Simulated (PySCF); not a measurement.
**F₆Te, SMILES `F[Te](F)(F)(F)(F)F`: what the electrons do**

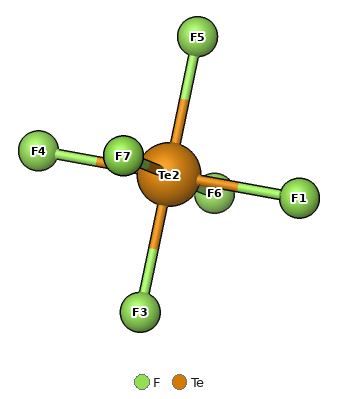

The molecule, with its atoms numbered as below. No frequency check shows the geometry to be a minimum.

Geometry (Å), atoms numbered from 1:

```
F1       1.4008    0.0943    1.2519
Te2      0.0002   -0.0001   -0.0001
F3      -0.7317   -1.4642    0.9266
F4      -1.4003   -0.0945   -1.2521
F5       0.7295    1.4655   -0.9264
F6       1.0225   -1.1765   -1.0532
F7      -1.0219    1.1761    1.0533
```

Part 1: Bonding charge

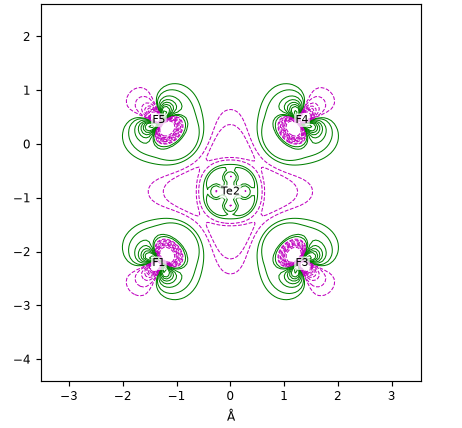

Deformation density (molecule less spherical, spin-averaged free atoms) in the plane of F1, Te2, F3, F4 and F5; contours at ±0.05 to ±0.8 e/Å³; solid green lines: gain, dashed magenta lines: loss.

Method: PBE0/def2-TZVP; geometry: GFN2-xTB; program: PySCF. Core potentials replace the inner electrons of Te; spin–orbit coupling isn't included.

Q: How much density has each bond in this plane gained at its critical point, relative to the free atoms?

A: Te2–F4, Te2–F3, F1–Te2 and Te2–F5: +0.03 e/Å³ at the bond critical point (bond length 1.88 Å, Mayer order 1.0); up to 0.6 Å beside the axis the gain reaches +0.19 e/Å³. In all, 1.8 electrons gather in the regions of gain relative to the promolecule. A small or negative value marks a very polar bond, one between electron-rich atoms, whose free-atom densities already overlap strongly, a long bond to a heavier atom, or a closed-shell contact such as a hydrogen bond.

Q: Where do the Hirshfeld charges lie?

A: The highest Hirshfeld charge is on Te2 (+0.98 e), the lowest on F1, F3, F4, F5, F6 and F7 (−0.16 e).

Part 2: Bond critical points

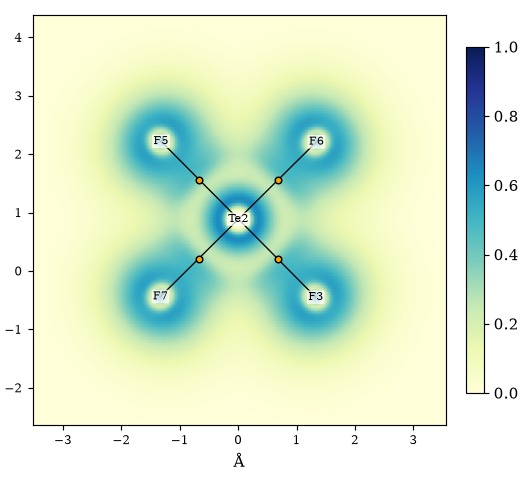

Localised orbital locator (LOL) in the plane of Te2, F3, F5, F6 and F7, with bond paths and bond critical points (dots).

Q: Rank the bonds in the plane by LOL at their critical points.

A: Te2–F7, Te2–F3, Te2–F5 and Te2–F6: about 0.38. Values above 0.5 mark slow, localised electrons, as in shared pairs; low values at a critical point mark a polar or closed-shell contact whose critical point lies between the shells.

Part 3: Local ionisation energy

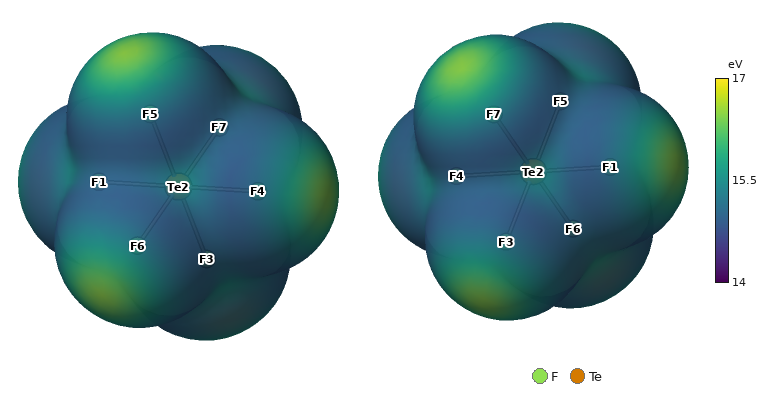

Average local ionisation energy on the surface of electron density 0.001 a.u. (back view left, front view right).

Q: Where are the most loosely bound electrons on this surface?

A: The lowest value is 14.9 eV, 1.7 Å from F4, and at like points elsewhere. For comparison, the highest occupied orbital lies at −12.9 eV.

Q: What volume does the surface enclose, and what is the dipole moment?

A: About 108 Å³; the dipole moment is 0.0 D.

Part 4: In an electric field

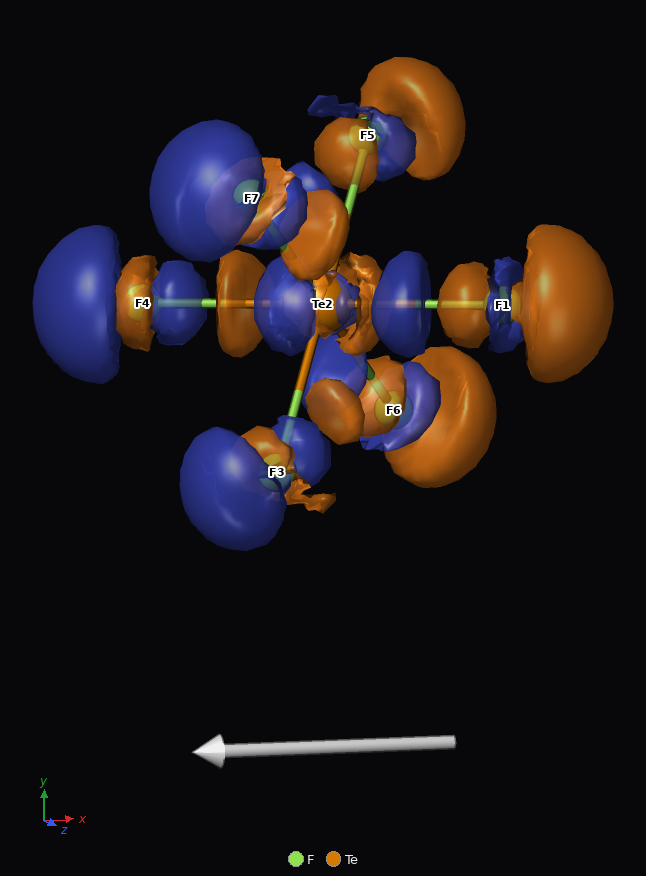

Change of the electron density in a uniform field of 0.21 V/Å along −x (arrow), surfaces at ±0.002 e/Å³ (orange: gain, blue: loss).

Method: PBE0/def2-TZVP; geometry: GFN2-xTB; program: PySCF. Core potentials replace the inner electrons of Te; spin–orbit coupling isn't included. A basis without diffuse functions makes polarisabilities too small.

The field was applied in both directions; the picture shows the one opposite to the script's first.

Q: How large is the response?

A: The induced dipole is 0.39 D (along the field); α along this axis, from the fields in both directions, is 38 bohr³ (5.7 Å³).

Time and hardware: of two timed runs behind this (inputs of 7 atoms), the shorter took 28 s of wall time and the longer 1.7 min, on one thread of Intel Xeon Platinum 8259CL (Skylake/Cascade Lake). The hosts were shared with other jobs.
